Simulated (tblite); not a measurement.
C5H10SSi: geometry relaxation

System: C5H10SSi, SMILES CC(=S)C1C[SiH2]C1.
Method: GFN2-xTB geometry optimisation, gas phase (tblite 0.8.0).

It belongs to a series of runs on one base structure; here: H on C replaced by C(S)CH3.

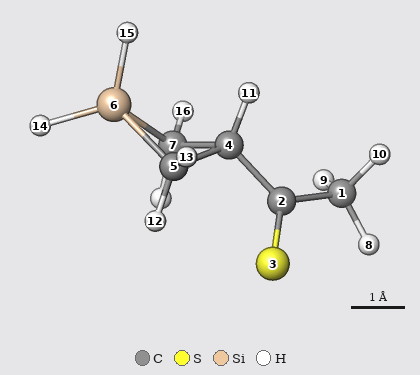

Fig. 1: The structure as given in the input (ball-and-stick view, seen at a tilt; atoms are numbered from 1 in the order of the input).

**Results in brief**

| quantity | value |
| --- | --- |
| outcome | converged |
| total energy | −564.2130 eV |
| hardware | 1 CPU thread, shared host |
| wall time | 0.62 s |
| peak memory | 0.18 GiB |

**Input file**
```
{"job": {"kind": "relax", "xc": "GFN2-xTB", "basis": "xTB"}, "charge": 0, "multiplicity": 1}
C     -2.474200    -0.471000     0.312700
C     -1.209000    -0.501800    -0.493300
S     -1.053900    -1.413600    -1.609800
C     -0.078300     0.383000    -0.134100
C      1.073700     0.133300    -1.074900
Si     2.208300     0.813400     0.212800
C      0.816900    -0.114000     0.978300
H     -3.106200    -1.330400    -0.010800
H     -2.264100    -0.601500     1.393500
H     -3.045300     0.461800     0.125200
H     -0.299000     1.458800    -0.070800
H      1.270700    -0.963500    -1.202300
H      1.019600     0.672000    -2.033700
H      3.536000     0.185200     0.318100
H      2.169600     2.265700     0.289300
H      0.557400     0.248800     2.006400
H      0.870900    -1.214300     0.983600
```

The first line tells a small driver script what to run in tblite; the rest is the geometry in Å.

Command:
```bash
OMP_NUM_THREADS=1 python <driver script> task.json out
```

**Log**
```
step      E/eV     max force
  0    -562.23222   12.410
  1    -563.02629    5.901
  2    -563.44141    3.232
  3    -563.64117    2.444
  4    -563.72651    0.841
  5    -563.82157    0.510
  6    -563.88849    0.655
  7    -563.90914    0.405
  8    -563.93889    0.403
  9    -563.96589    0.586
 10    -563.99992    0.656
 11    -564.02524    0.474
 12    -564.04391    0.318
 13    -564.05976    0.454
 14    -564.07366    0.454
 15    -564.08529    0.298
 16    -564.09448    0.212
 17    -564.10163    0.235
 18    -564.10736    0.213
 19    -564.11198    0.168
 20    -564.11629    0.144
 21    -564.12086    0.200
 22    -564.12547    0.215
 23    -564.12979    0.195
 24    -564.13391    0.141
 25    -564.13807    0.186
 26    -564.14248    0.213
 27    -564.14704    0.165
 28    -564.15144    0.140
 29    -564.15557    0.151
 30    -564.15927    0.200
 31    -564.16256    0.172
 32    -564.16581    0.175
 33    -564.16911    0.166
 34    -564.17216    0.188
 35    -564.17470    0.173
 36    -564.17679    0.127
 37    -564.17882    0.138
 38    -564.18103    0.141
 39    -564.18301    0.144
 40    -564.18437    0.094
 41    -564.18533    0.075
 42    -564.18630    0.078
 43    -564.18745    0.117
 44    -564.18867    0.120
 45    -564.18979    0.091
 46    -564.19079    0.073
 47    -564.19180    0.075
 48    -564.19278    0.098
 49    -564.19367    0.083
 50    -564.19450    0.070
 51    -564.19547    0.084
 52    -564.19677    0.088
 53    -564.19840    0.127
 54    -564.20001    0.103
 55    -564.20126    0.094
 56    -564.20233    0.094
 57    -564.20335    0.077
 58    -564.20437    0.084
 59    -564.20502    0.063
 60    -564.20550    0.048
 61    -564.20587    0.048
 62    -564.20626    0.046
 63    -564.20666    0.046
 64    -564.20703    0.052
 65    -564.20734    0.038
 66    -564.20758    0.041
 67    -564.20777    0.036
 68    -564.20793    0.033
 69    -564.20804    0.024
 70    -564.20814    0.023
 71    -564.20824    0.024
 72    -564.20835    0.024
 73    -564.20844    0.019
 74    -564.20849    0.012
 75    -564.20852    0.011
 76    -564.20854    0.012
 77    -564.20857    0.012
 78    -564.20861    0.018
 79    -564.20866    0.021
 80    -564.20871    0.017
 81    -564.20874    0.013
 82    -564.20877    0.014
 83    -564.20881    0.015
 84    -564.20887    0.024
 85    -564.20895    0.029
 86    -564.20905    0.025
 87    -564.20916    0.028
 88    -564.20929    0.029
 89    -564.20947    0.041
 90    -564.20973    0.061
 91    -564.21010    0.070
 92    -564.21055    0.061
 93    -564.21105    0.060
 94    -564.21140    0.061
 95    -564.21111    0.146
 96    -564.21204    0.048
 97    -564.21225    0.036
 98    -564.21259    0.039
 99    -564.21268    0.021
100    -564.21276    0.019
101    -564.21286    0.021
102    -564.21293    0.023
103    -564.21296    0.015
104    -564.21299    0.011
105    -564.21301    0.009
```

**Trajectory as extended XYZ (Å, eV, eV/Å), 6 of the 106 frames kept, from step=0 to step=105**
```
17
Properties=species:S:1:pos:R:3:forces:R:3 step=0 energy=-562.23222
C    -2.4742   -0.4710    0.3127   -0.7090  -0.2550   0.4190
C    -1.2090   -0.5018   -0.4933   -1.8670   6.8760   8.5310
S    -1.0539   -1.4136   -1.6098    0.5650  -8.0260  -9.4480
C    -0.0783    0.3830   -0.1341    0.4620  -0.3480  -0.2760
C     1.0737    0.1333   -1.0749    0.7460   0.7040  -2.9040
Si    2.2083    0.8134    0.2128    2.6240   0.0360  -0.0770
C     0.8169   -0.1140    0.9783   -1.3190   0.1830   4.0410
H    -3.1062   -1.3304   -0.0108    0.3060   0.6280   0.2420
H    -2.2641   -0.6015    1.3935   -0.1470   0.3580  -0.5500
H    -3.0453    0.4618    0.1252    0.4090  -0.4660   0.3180
H    -0.2990    1.4588   -0.0708   -0.2950  -0.4320   0.1750
H     1.2707   -0.9635   -1.2023   -0.2770   1.1540  -0.2700
H     1.0196    0.6720   -2.0337   -0.1320  -0.6400  -0.1220
H     3.5360    0.1852    0.3181   -0.1420   0.2630   0.0440
H     2.1696    2.2657    0.2893    0.0260   0.0460   0.1900
H     0.5574    0.2488    2.0064   -0.2980  -0.6490  -0.4200
H     0.8709   -1.2143    0.9836    0.0490   0.5670   0.1060
17
Properties=species:S:1:pos:R:3:forces:R:3 step=21 energy=-564.12086
C    -2.4272   -0.4930    0.3423    0.0090   0.0190   0.0600
C    -1.2155   -0.6706   -0.5083    0.0070   0.0460  -0.1950
S    -1.2250   -1.6996   -1.7709    0.0700  -0.0020   0.1590
C    -0.0630    0.2278   -0.2136    0.0220   0.0410   0.0210
C     1.1215    0.2374   -1.1922   -0.0320   0.0710  -0.0350
Si    2.2779    0.7511    0.2388    0.0220  -0.0260  -0.0450
C     0.7492   -0.0447    1.0782   -0.0050   0.0370   0.0810
H    -3.1783   -1.2496    0.1365    0.0260  -0.0660  -0.0450
H    -2.1666   -0.5178    1.3970    0.0620  -0.0360   0.1130
H    -2.8645    0.4871    0.1479   -0.0100   0.0340  -0.0410
H    -0.4630    1.2458   -0.1278   -0.0500  -0.0200  -0.0230
H     1.3105   -0.7722   -1.5557    0.0200   0.0270   0.0030
H     0.9790    0.8777   -2.0564    0.0080   0.0490  -0.0740
H     3.5991    0.1586    0.3831    0.0150  -0.1070   0.0100
H     2.3548    2.2012    0.4628   -0.0560  -0.0850  -0.0190
H     0.3312    0.3851    1.9816   -0.0780   0.0610   0.0790
H     0.8729   -1.1122    1.2467   -0.0290  -0.0430  -0.0490
17
Properties=species:S:1:pos:R:3:forces:R:3 step=42 energy=-564.18630
C    -2.3738   -0.5264    0.3638    0.0040  -0.0240  -0.0160
C    -1.1697   -0.6758   -0.5088   -0.0500   0.0370   0.0460
S    -1.0294   -1.9164   -1.5490    0.0090   0.0170  -0.0060
C    -0.0957    0.3277   -0.2779   -0.0320  -0.0210  -0.0110
C     1.1064    0.3503   -1.2375   -0.0090   0.0020  -0.0050
Si    2.2760    0.6605    0.2387    0.0150  -0.0150  -0.0080
C     0.6620    0.0288    1.0461    0.0000  -0.0040  -0.0030
H    -3.0963   -1.3183    0.1795    0.0280   0.0190  -0.0260
H    -2.0657   -0.5645    1.4109   -0.0560   0.0350  -0.0410
H    -2.8481    0.4423    0.1897    0.0290  -0.0660   0.0230
H    -0.5404    1.3247   -0.2085   -0.0350  -0.0230  -0.0050
H     1.2276   -0.6272   -1.7040    0.0400   0.0080   0.0370
H     1.0331    1.0822   -2.0390   -0.0390   0.0130   0.0400
H     3.4937   -0.1195    0.4049    0.0230  -0.0550  -0.0130
H     2.4930    2.0781    0.5253    0.0300   0.0340  -0.0110
H     0.2403    0.5104    1.9248    0.0300   0.0350  -0.0130
H     0.6802   -1.0448    1.2311    0.0140   0.0090   0.0110
17
Properties=species:S:1:pos:R:3:forces:R:3 step=63 energy=-564.20666
C    -2.3828   -0.5987    0.3301    0.0030   0.0070   0.0100
C    -1.1308   -0.7053   -0.4726    0.0290  -0.0010  -0.0200
S    -0.8795   -1.9762   -1.4559    0.0010   0.0120   0.0090
C    -0.1212    0.3662   -0.2510    0.0150   0.0110  -0.0330
C     1.0659    0.4353   -1.2294    0.0250   0.0010  -0.0040
Si    2.3004    0.6006    0.2152    0.0220   0.0120  -0.0170
C     0.6579    0.1346    1.0773   -0.0380  -0.0040  -0.0120
H    -3.0542   -1.4241    0.1111   -0.0180  -0.0070   0.0040
H    -2.1402   -0.6066    1.3928    0.0020  -0.0090   0.0310
H    -2.8864    0.3452    0.1225   -0.0260   0.0100  -0.0280
H    -0.6307    1.3329   -0.2007   -0.0120  -0.0230   0.0060
H     1.1712   -0.5022   -1.7749   -0.0330   0.0170   0.0030
H     0.9825    1.2330   -1.9648   -0.0070  -0.0180   0.0310
H     3.3657   -0.3906    0.3087    0.0460  -0.0020   0.0050
H     2.7687    1.9565    0.5010   -0.0110  -0.0060   0.0020
H     0.2824    0.7245    1.9094    0.0220   0.0100   0.0080
H     0.6239   -0.9131    1.3715   -0.0210  -0.0110   0.0070
17
Properties=species:S:1:pos:R:3:forces:R:3 step=84 energy=-564.20887
C    -2.3857   -0.6074    0.3236    0.0010  -0.0050  -0.0060
C    -1.1225   -0.7106   -0.4650   -0.0030   0.0010   0.0060
S    -0.8520   -1.9901   -1.4318    0.0000   0.0030   0.0040
C    -0.1231    0.3713   -0.2469   -0.0010   0.0020   0.0020
C     1.0604    0.4484   -1.2294    0.0030   0.0060   0.0060
Si    2.3085    0.5732    0.2075   -0.0020  -0.0230   0.0050
C     0.6594    0.1434    1.0808    0.0060   0.0000   0.0020
H    -3.0392   -1.4504    0.1146   -0.0030  -0.0010   0.0100
H    -2.1582   -0.5877    1.3906    0.0040   0.0100  -0.0130
H    -2.9085    0.3197    0.0846    0.0130  -0.0060  -0.0090
H    -0.6451    1.3305   -0.1948   -0.0070   0.0010   0.0040
H     1.1429   -0.4708   -1.8075   -0.0040  -0.0010   0.0060
H     0.9835    1.2718   -1.9352   -0.0060   0.0020  -0.0080
H     3.3739   -0.4208    0.2918   -0.0030  -0.0010  -0.0030
H     2.7921    1.9214    0.5018    0.0030   0.0160   0.0010
H     0.3105    0.7647    1.9018   -0.0040   0.0020   0.0040
H     0.5961   -0.8947    1.4035    0.0030  -0.0050  -0.0120
17
Properties=species:S:1:pos:R:3:forces:R:3 step=105 energy=-564.21301
C    -2.4034   -0.5905    0.2944   -0.0040   0.0030   0.0030
C    -1.1105   -0.7177   -0.4387    0.0000  -0.0040  -0.0020
S    -0.8019   -2.0221   -1.3595    0.0060  -0.0050  -0.0040
C    -0.1229    0.3731   -0.2146   -0.0040  -0.0010   0.0010
C     1.0401    0.4869   -1.2179   -0.0060  -0.0010   0.0020
Si    2.3196    0.5555    0.1952    0.0040  -0.0020  -0.0030
C     0.6876    0.1066    1.0897   -0.0050  -0.0020  -0.0010
H    -2.9702   -1.5171    0.2478    0.0010   0.0040   0.0030
H    -2.2262   -0.3192    1.3353   -0.0040  -0.0020  -0.0060
H    -2.9986    0.2061   -0.1559    0.0010   0.0010   0.0030
H    -0.6562    1.3229   -0.1227    0.0040   0.0050   0.0010
H     1.1076   -0.4117   -1.8294    0.0030   0.0020  -0.0010
H     0.9476    1.3354   -1.8916   -0.0010  -0.0020   0.0020
H     3.3768   -0.4500    0.2200    0.0020   0.0000   0.0000
H     2.8204    1.8909    0.5208    0.0000   0.0030   0.0010
H     0.3560    0.7038    1.9356    0.0020   0.0000  -0.0010
H     0.6272   -0.9408    1.3817    0.0030   0.0010   0.0010
```

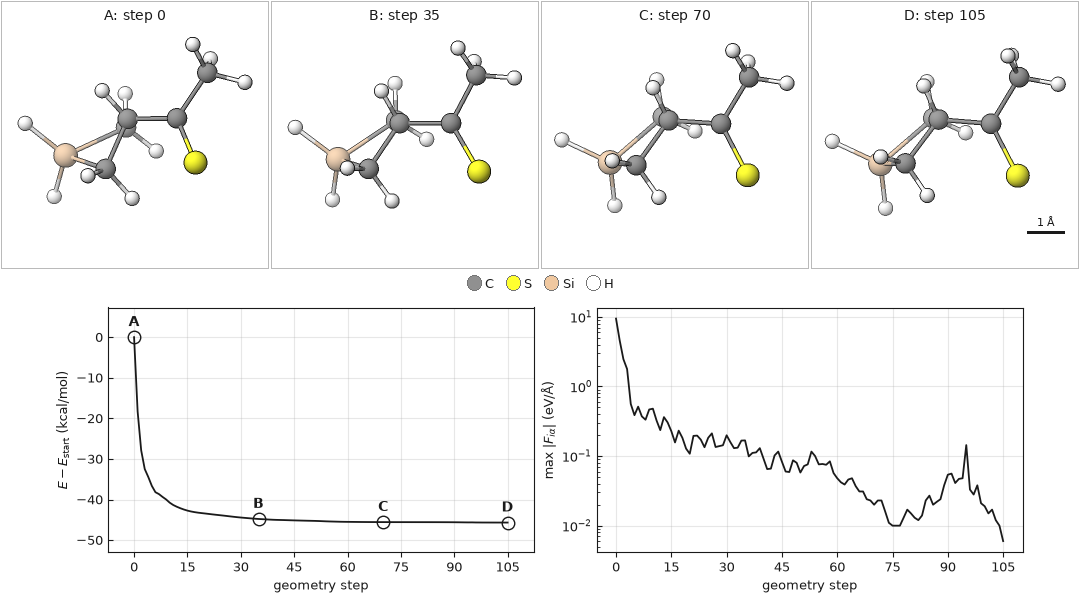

Fig. 2: Frames of the relaxation (ball-and-stick view, seen at a tilt) above the curves, on which the letters mark them (steps are counted from 0).

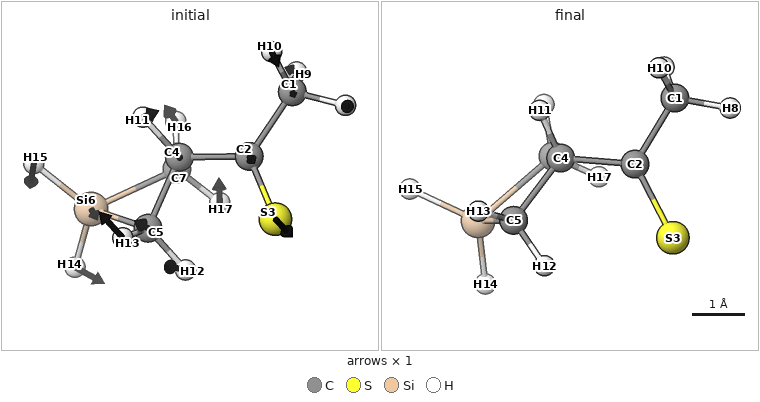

Fig. 3: Before (left) and after (right) the relaxation, at one scale (ball-and-stick view, seen at a tilt). The black arrows give the displacements, at true length. The largest move after the best rigid fit is that of H12, 0.87 Å. By element the largest moves are H 0.87 Å, S 0.68 Å, C 0.40 Å, Si 0.29 Å. Distances before and after: C2–S3 1.450 → 1.626 Å, Si6–C7 1.839 → 1.914 Å, C5–Si6 1.846 → 1.908 Å, C4–C7 1.512 → 1.559 Å. Among the angles that change: C5–C4–C7 87.3° → 99.5°, C2–C4–C5 109.5° → 117.2°, C5–Si6–C7 68.9° → 76.5°. Over 105 geometry steps the energy falls by 45.7 kcal/mol. Largest force component: 9.4 eV/Å at the start, 0.006 eV/Å at the end. (Atoms are counted from 1 in the order of the input.)

Hardware: one thread of Arm Neoverse V2. The machine was shared with other jobs.
